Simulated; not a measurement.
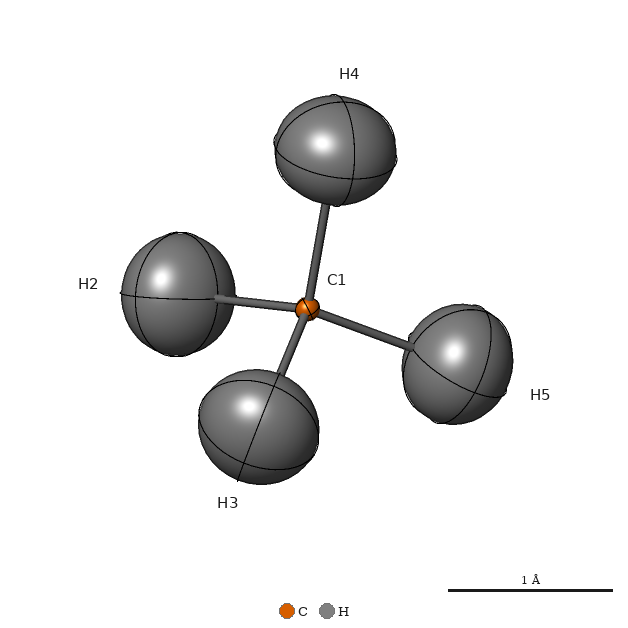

Displacement ellipsoids at the 50 % level, enlarged 3 times, from the internal vibrations of the free molecule (harmonic, no overall translation or rotation; no half-axis is drawn under 0.075 Å). Vibrations computed with RKS PBE0-D4/def2-TZVP. Temperature: 200 K.

> Which atom has the largest mean-square displacement?

H2, H3, H4, H5, with U_eq = 0.0061 Å².

List U_eq and the three principal root-mean-square amplitudes for each kind of atom.

```json
{"atom": "C1", "U_eq (Å²)": "0.00021", "rms amplitudes (Å)": "0.014, 0.014, 0.014"}
{"atom": "H2, H3, H4, H5", "U_eq (Å²)": "0.0061", "rms amplitudes (Å)": "0.071, 0.081, 0.081"}
```

The PBE0-D4/def2-TZVP vibrational analysis behind this (5 atoms in its input) took 1.6 s (wall time) on 4 threads (processor not recorded). The program was a development build.
